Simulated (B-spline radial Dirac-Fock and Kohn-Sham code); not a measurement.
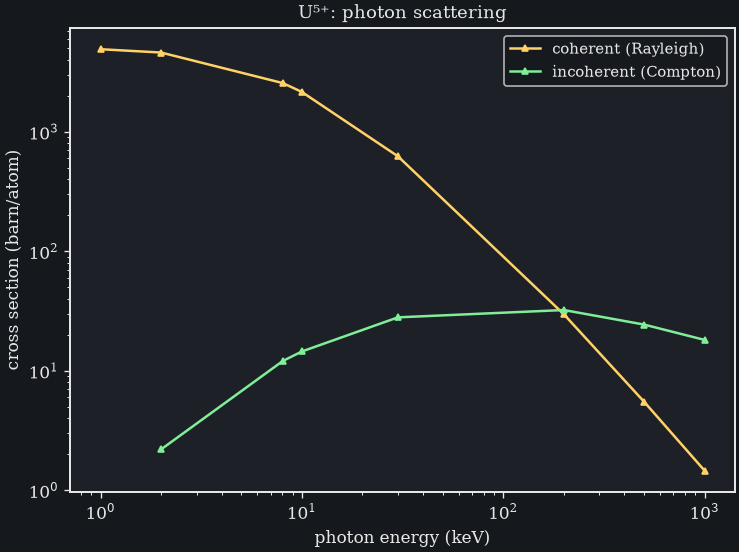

Coherent and incoherent photon scattering cross sections against photon energy, computed at the marked points and joined by straight lines. System: the ion U⁵⁺ ([Rn] 5f1). Computed with a radial B-spline solver: Thomson × f² and Klein–Nishina × S on Dirac–Fock densities, without anomalous dispersion.

Coherent scattering falls from 4920 b at 1.00 keV to 1.46 b at 1.00 MeV. Incoherent scattering is largest at 200 keV among the points computed (32.3 b), and it overtakes the coherent part between 30.0 keV and 200 keV.
